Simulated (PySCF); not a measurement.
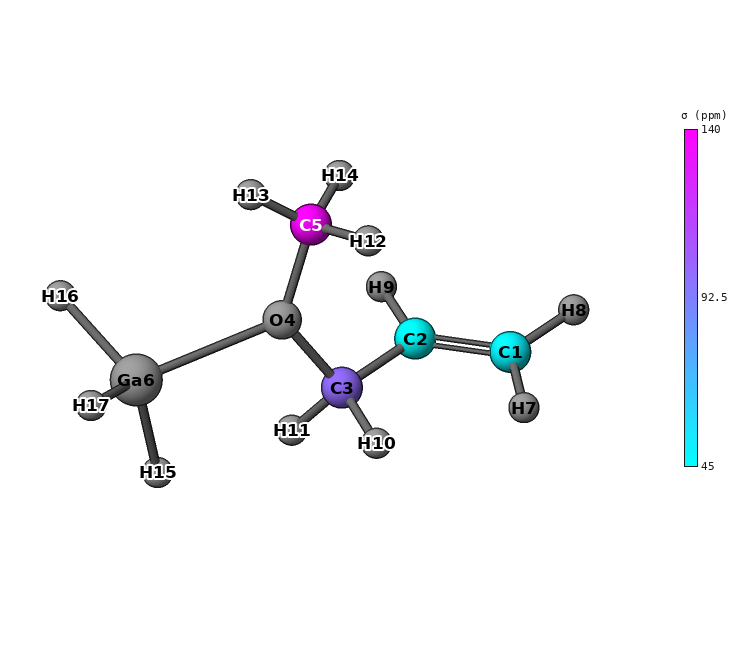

Atoms are coloured by their isotropic NMR shieldings (C only, the others grey). Geometry: a frame of a GFN2-xTB molecular-dynamics simulation, not a minimum. Method: GIAO PBE0/pcSseg-1 NMR shielding, non-relativistic, gas phase (PySCF 2.14.0).

List the isotropic NMR shieldings of the C atoms.

```tsv
atom	σ (ppm)
C1	48.5
C2	45.3
C3	99.7
C5	137.7
```

The PBE0/pcSseg-1 NMR shielding run behind this (17 atoms in its input) needed 68 s of wall time on one thread (processor not recorded).
